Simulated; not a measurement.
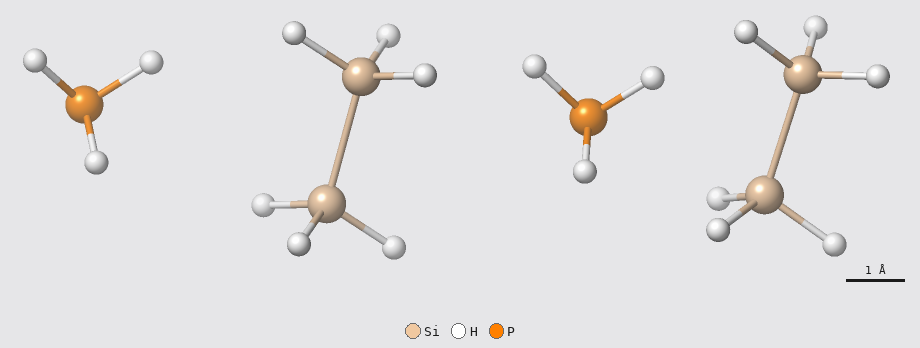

Two geometries of Si2PH9, drawn at one scale. One is the start of a relaxation, the other its converged end. A ball-and-stick model, seen at a tilt.

These are results of an electronic-structure code, RKS PBE/6-31G*, not measurements. Set-up: no spin polarisation; force threshold 0.03 eV/Å; at most 50 steps.

> Which one is relaxed?

The left one is the relaxed one. The run was meant to prepare an end point of a later path (reaction) calculation, from a guessed geometry; whether the relaxed structure still is that end point isn't judged here. The largest moves after the best rigid fit, 0.81 Å, are those of P and H atoms. By element the largest moves are H 0.81 Å, P 0.81 Å, Si 0.42 Å. Among the contacts that change: Si–Si 2.259 → 2.349 Å, H–P 1.427 → 1.436 Å, H–Si 1.507 → 1.501 Å. Bond angles that change, for instance: Si–Si–H 113.0° → 110.5°, Si–Si–H 113.1° → 110.9°, Si–Si–H 108.8° → 111.0°. Among other motions, groups turn about Si–Si by about 30°. The energy falls by 0.243 eV in 9 accepted moves (11 points after the start). Largest force component: 1.3 eV/Å at the start, 0.027 eV/Å at the end. The line search rejected the trial steps at points 3, 9 of the run, counted from 0. The forces were under the threshold at step 4 (counted from 0), but the run went on from there.

Limits of the set-up: the start holds two separate molecules, 2.3 Å apart at their closest, whose relative position is a soft coordinate and is computed without a dispersion correction.

A run of the PBE/6-31G* relaxation behind this (12 atoms in its input) took 30 s (wall time) on one thread of Arm Neoverse V2, with a peak memory of 0.12 GiB. Launch command: `dft run input.yaml --threads 1 --pin off --max-ram 2048MiB --backend cpu --events-out ev --progress --plain --runs-dir out`. The host was shared, and the program was a development build.
